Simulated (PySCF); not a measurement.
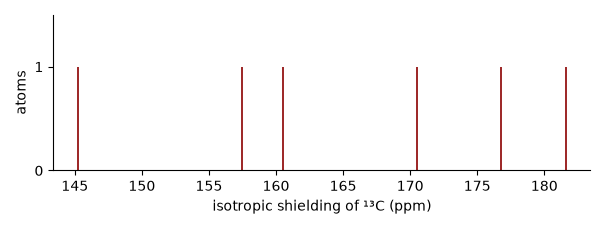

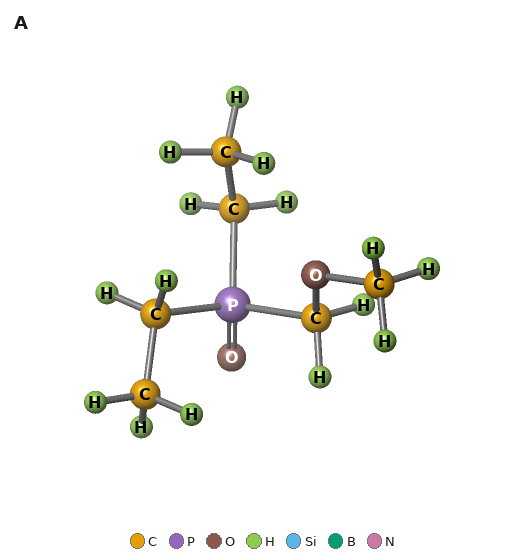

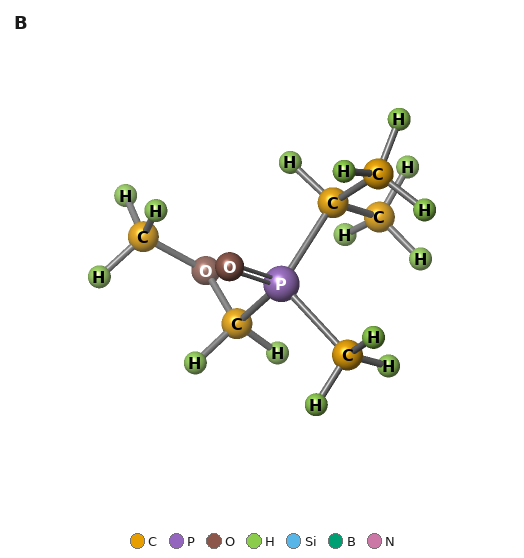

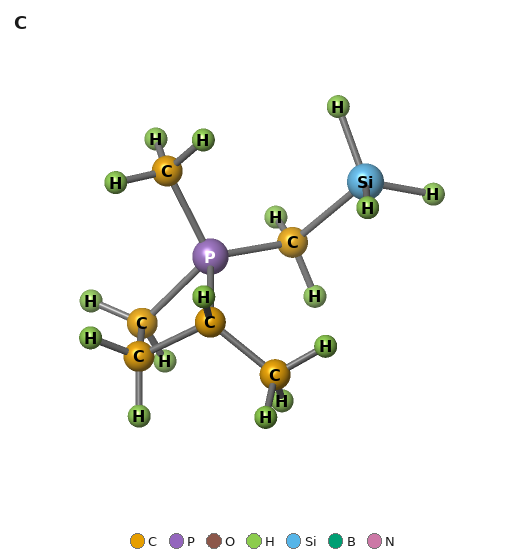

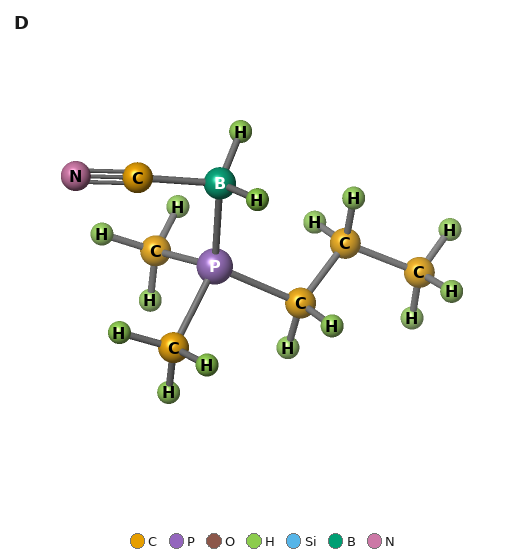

The sticks are computed shieldings of one of the molecules, for one fixed geometry (GFN2-xTB) with near-equal lines merged to their mean. Low shielding means a high chemical shift. Method: GIAO PBE0/pcSseg-1 NMR shielding, non-relativistic, gas phase (PySCF 2.14.0).

**Match the spectrum to a structure.**

C, `C[C@@H]1CC[P@+]1(C)C[SiH3]`. Its 6 C atoms give lines at 145.2, 157.4, 160.5, 170.5, 176.8, 181.6 ppm.

The geometry is semi-empirical. Around B, P, Si such bond lengths and angles can be off by a tenth of an ångström or more and by several degrees, and values that hang on the shape move with them.

Cost: 4 timed runs behind this (PBE0/pcSseg-1 NMR shielding; inputs of 24 atoms) needed 2.3 to 3 min of wall time each, on one thread (processor not recorded).
